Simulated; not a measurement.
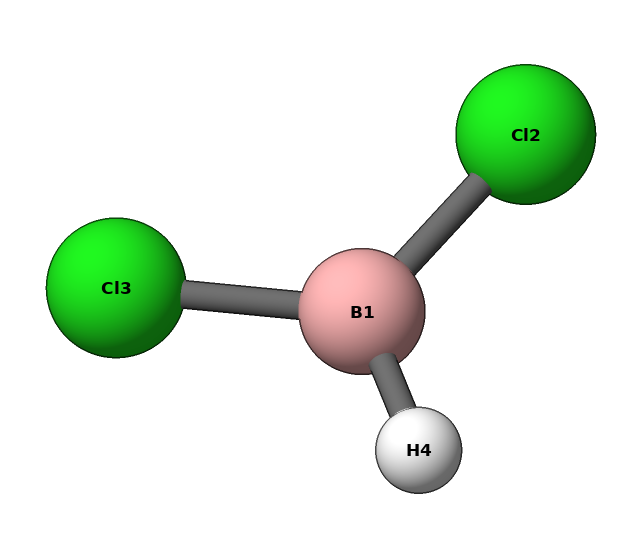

The questions are on Mulliken charges. The computed structure is the end point of a PBE0-D4/def2-TZVP optimisation. Method: RKS PBE0-D4/def2-TZVP.

List the Mulliken charges.

```
atom  value (e)
  B1       0.15
 Cl2      −0.09
 Cl3      −0.09
  H4       0.04
```

Mulliken values depend strongly on the basis set and can even reverse the polarity of a bond.

Timing: the PBE0-D4/def2-TZVP vibrational analysis behind this (4 atoms in its input) took 16 s of wall time on 4 threads of Intel Xeon at 2.5 GHz. The host was shared, so the time is rough. The program was a development build.
